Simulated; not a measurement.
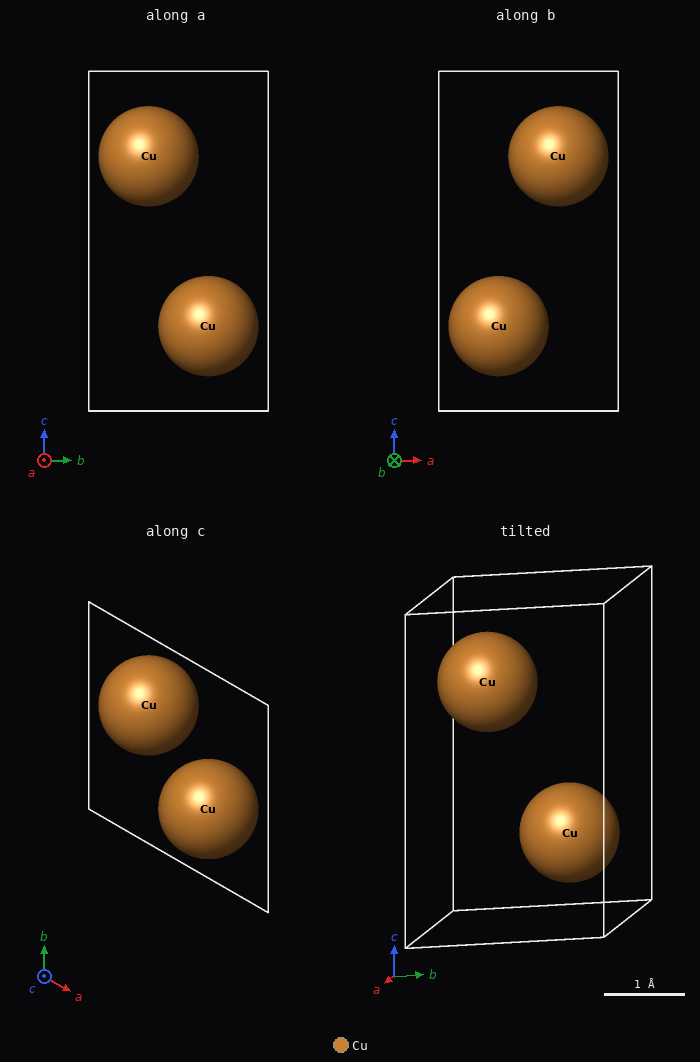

View along the a axis, along the b axis, along the c axis and slightly off an axis, drawn as a spheres-only model. The edges of the conventional unit cell are marked.

Lattice parameters: a = 2.6174 Å, b = 2.6174 Å, c = 4.2903 Å, α = 90.000°, β = 90.000°, γ = 120.000°.

Q: From the views, write a CIF in P1 with every atom of the cell.

A:
```cif
data_structure
_symmetry_space_group_name_H-M 'P 1'
_symmetry_Int_Tables_number 1
_cell_length_a 2.6174
_cell_length_b 2.6174
_cell_length_c 4.2903
_cell_angle_alpha 90.000
_cell_angle_beta 90.000
_cell_angle_gamma 120.000
_cell_volume 25.45
loop_
_atom_site_label
_atom_site_type_symbol
_atom_site_fract_x
_atom_site_fract_y
_atom_site_fract_z
_atom_site_occupancy
Cu1 Cu 0.3333 0.6667 0.2500 1
Cu2 Cu 0.6667 0.3333 0.7500 1
```

Starting structure: a structure type filled with this element by a generator (whether the element takes this form wasn't checked). Earlier steps of the study may have refined or changed the cell and positions. It went into a calculation with the program.
